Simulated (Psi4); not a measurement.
# C2HCl3 (trichloroethylene) at CAM-B3LYP/6-31G(d) (spherical functions)

Aim: the energy change on altering one bond length of C2HCl3 (trichloroethylene) at CAM-B3LYP/6-31G* (spherical functions), from 2 runs. 

The results are computed with Psi4 1.11.

## 1. The molecule

C2HCl3 has 6 atoms, charge 0, and is taken as a singlet. As SMILES, `ClC=C(Cl)Cl`. The coordinates come from a PBE0-D4/def2-TZVP relaxation.

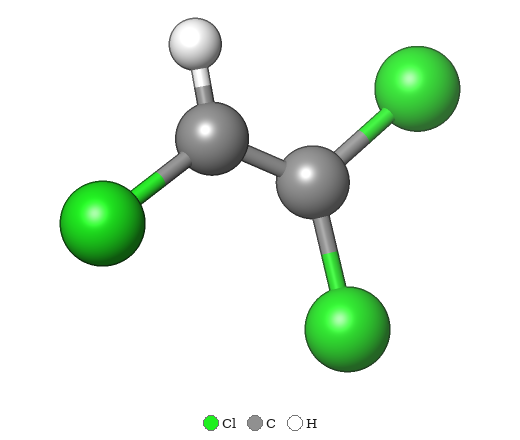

The structure, seen from a chosen angle (chlorine green, carbon grey, hydrogen white).

## 2. The energy at CAM-B3LYP/6-31G(d) (spherical functions)

job.py reads:

```python
import psi4

psi4.set_memory('2200 MB')
psi4.set_num_threads(1)
psi4.set_output_file('c2hcl3.out', False)

m = psi4.geometry("""
Cl
C 1 1.701383
C 2 1.329033 1 123.84581
Cl 3 1.701881 2 124.09636 1 -0.00679
Cl 3 1.713583 2 120.08406 1 179.99304
H 2 1.080767 3 120.55577 4 179.99209
symmetry c1
no_reorient
no_com
""")

psi4.set_options({
    'basis': '6-31G*',
    'puream': True,
    'e_convergence': 1e-09,
    'd_convergence': 1e-08,
    'scf_type': 'pk',
    'dft_radial_points': 99,
    'dft_spherical_points': 590,
})

e, wfn = psi4.energy('CAM-B3LYP', molecule=m, return_wfn=True)
psi4.oeprop(wfn, 'MAYER_INDICES', 'DIPOLE', 'QUADRUPOLE')
print(f'total energy {e:.8f} hartree = {e * 27.211386:.5f} eV')
```

Run with:

```bash
$ python job.py
```

c2hcl3.out:

```text
[...]
  Running in c1 symmetry.
[...]
  Nuclear repulsion =  319.881900145087855
[...]
  Multiplicity = 1
[...]
  Nalpha       = 32
  Nbeta        = 32
[...]
    Number of basis functions: 84
[...]
   @RKS iter   1: -1457.25501673293797    6.71602e-02   3.57809e-03 DIIS/ADIIS
[...]
   @RKS iter  11: -1457.30590206968532   -2.72848e-12   8.92119e-09 DIIS
[...]
    Orbital Energies [Eh]
    ---------------------
    Doubly Occupied:
       1A   -101.630683     2A   -101.630547     3A   -101.624466
       4A    -10.388203     5A    -10.339927     6A     -9.563838
       7A     -9.563657     8A     -9.557525     9A     -7.328602
      10A     -7.328407    11A     -7.322031    12A     -7.317846
      13A     -7.317811    14A     -7.317697    15A     -7.317344
      16A     -7.311928    17A     -7.311273    18A     -1.035370
      19A     -0.971843    20A     -0.937800    21A     -0.818550
      22A     -0.654195    23A     -0.585912    24A     -0.563114
      25A     -0.506809    26A     -0.494481    27A     -0.431967
      28A     -0.421330    29A     -0.406878    30A     -0.400964
      31A     -0.383852    32A     -0.313830
[...]
  @RKS Final Energy: -1457.30590206968532
   => Energetics <=
    Nuclear Repulsion Energy =            319.8819001450878545
    One-Electron Energy =               -2645.6338395124557792
    Two-Electron Energy =                 941.5710227132650516
    DFT Exchange-Correlation Energy =     -73.1249854155827137
    Empirical Dispersion Energy =           0.0000000000000000
    VV10 Nonlocal Energy =                  0.0000000000000000
    Total Energy =                      -1457.3059020696855441
[...]
 Multipole Moments:
 ------------------------------------------------------------------------------------
     Multipole            Electronic (a.u.)      Nuclear  (a.u.)        Total (a.u.)
 ------------------------------------------------------------------------------------
 L = 1.  Multiply by 2.5417464519 to convert [e a0] to [Debye]
 Dipole X            :          0.0000096           -0.0000229           -0.0000134
 Dipole Y            :         -1.9594325            2.3168577            0.3574252
 Dipole Z            :         -0.0696514            0.2037940            0.1341427
 Magnitude           :                                                    0.3817683
 L = 2.  Multiply by 1.3450342976 to convert [e a0^2] to [Debye ang]
 Quadrupole XX       :        -36.8582649            0.0000037          -36.8582612
 Quadrupole XY       :         -0.0170512            0.0170569            0.0000057
[...]
```

On the terminal:

```text
total energy -1457.30590207 hartree = -39655.31342 eV
```

Wall time 8.4 s (1 thread of AMD EPYC 9R45 (Zen 5), shared host); peak memory 0.98 GiB.

## 3. The distorted shape: energy and gradient at CAM-B3LYP/6-31G(d) (spherical functions)

job.dat reads:

```
memory 2.2 GB

molecule molecule1 {
  0 1
  Cl    -0.826830    -2.515857     0.240649
  C     -0.473670    -0.913627    -0.209731
  C     -0.909330    -0.346457    -1.329931
  Cl    -1.883960    -1.134027    -2.481551
  Cl    -0.494530     1.277073    -1.688341
  H      0.884420     0.306170     1.313800
  units angstrom
  symmetry c1
}

set puream true
set e_convergence 1e-09
set d_convergence 1e-08
set scf_type pk
set dft_radial_points 99
set dft_spherical_points 590

e_tot, wfn = gradient("cam-b3lyp/6-31G*", return_wfn=True)
```

Run with:

```bash
$ psi4 -n 1 job.dat job.out
```

job.out, cut to the lines that bear on the results:

```text
[...]
  Running in c1 symmetry.
[...]
  Nuclear repulsion =  315.320178789931958
[...]
  Multiplicity = 1
[...]
  Nalpha       = 32
  Nbeta        = 32
[...]
    Number of basis functions: 84
[...]
   @RKS iter   1: -1456.96275578320615    5.27936e-02   4.68320e-03 DIIS/ADIIS
[...]
   @RKS iter  12: -1457.10885534757153   -2.77396e-11   8.02792e-09 DIIS
[...]
  @RKS Final Energy: -1457.10885534757153
   => Energetics <=
    Nuclear Repulsion Energy =            315.3201787899319584
    One-Electron Energy =               -2636.1949344218473925
    Two-Electron Energy =                 936.7341646248416964
    DFT Exchange-Correlation Energy =     -72.9682643404975408
    Empirical Dispersion Energy =           0.0000000000000000
    VV10 Nonlocal Energy =                  0.0000000000000000
    Total Energy =                      -1457.1088553475713070
[...]
 Multipole Moments:
 ------------------------------------------------------------------------------------
     Multipole            Electronic (a.u.)      Nuclear  (a.u.)        Total (a.u.)
 ------------------------------------------------------------------------------------
 L = 1.  Multiply by 2.5417464519 to convert [e a0] to [Debye]
 Dipole X            :         -1.9121738            1.9841070            0.0719333
 Dipole Y            :         -1.1824780            1.0976635           -0.0848145
 Dipole Z            :         -2.4976076            2.6767274            0.1791198
 Magnitude           :                                                    0.2108360
[...]
  -Total Gradient:
     Atom            X                  Y                   Z
    ------   -----------------  -----------------  -----------------
       1       -0.006890534128    -0.008879402487    -0.005953600619
       2       -0.017384429198    -0.007928256147    -0.024565816065
       3       -0.015840842943    -0.010949183476    -0.019934290517
       4        0.007351857742     0.006583497767     0.008260431494
       5       -0.001307907547    -0.008532912902     0.003382955434
       6        0.034067460176     0.029696289688     0.038809337097
[...]
```

Run time: 14 s. Hardware: 1 thread of AMD EPYC 9R45 (Zen 5), shared host; peak memory 0.96 GiB.

## 4. What came out

At CAM-B3LYP/6-31G* (spherical functions):

| quantity | value |
| --- | --- |
| first shape: total energy | -1457.30590 Eh |
| first shape: dipole moment | 0.97 D |
| first shape: HOMO energy | -8.54 eV |
| first shape: LUMO energy | 0.66 eV |
| first shape: HOMO–LUMO gap | 9.20 eV |
| distorted shape: total energy | -1457.10886 Eh |
| distorted shape: dipole moment | 0.54 D |
| distorted shape: HOMO energy | -8.64 eV |
| distorted shape: LUMO energy | -3.15 eV |
| distorted shape: HOMO–LUMO gap | 5.48 eV |
| distorted shape: largest force on an atom | 3.063 eV/Å |
| energy change with the C2–H6 bond stretched from 1.081 to 2.378 Å | 5.362 eV |

**Reading.** With the C2–H6 bond stretched from 1.081 to 2.378 Å the energy rises by 5.36 eV (124 kcal/mol). The first shape isn't relaxed at this level, so the change isn't measured from a minimum. A restricted reference can't describe the breaking bond well at this length.
